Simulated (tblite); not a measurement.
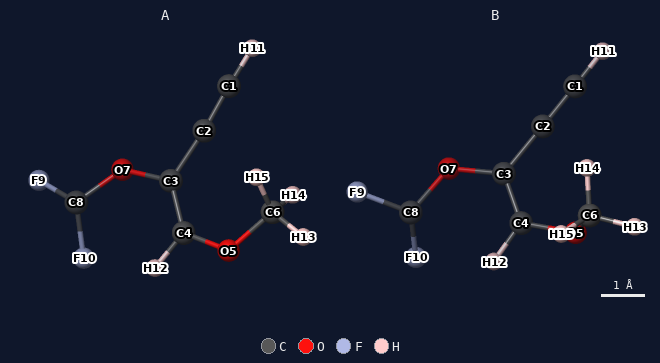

Two geometries of C$_{6}$H$_{5}$F$_{2}$O$_{2}$ (multiplicity 2), drawn at one scale. One is the start of a relaxation, the other its converged end. A ball-and-stick model, seen at a tilt.

Theory: GFN2-xTB geometry optimisation, gas phase in tblite. 

Which geometry has the lower energy?

Answer. Structure A is the relaxed one. The atom that moves furthest after the best rigid fit is H14 (1.66 Å). Largest moves by element: H 1.66 Å, F 1.33 Å, O 0.86 Å, C 0.57 Å. Some distances before and after: O7–C8 1.413 → 1.333 Å, C4–O5 1.404 → 1.339 Å, C3–C4 1.299 → 1.356 Å, C4–H12 1.111 → 1.081 Å. Among the angles between lasting bonds that change: C2–C3–O7 122.0° → 110.0°, C3–O7–C8 115.8° → 126.5°, C2–C3–C4 119.1° → 126.9°. Groups turn about C4–O5 by about 75°, O7–C8 by about 35°. The energy falls by 0.866 eV in 130 geometry steps. Cost: 1.3 s on 1 thread of AMD EPYC 7R43 64-Core Processor, with other jobs on the host.
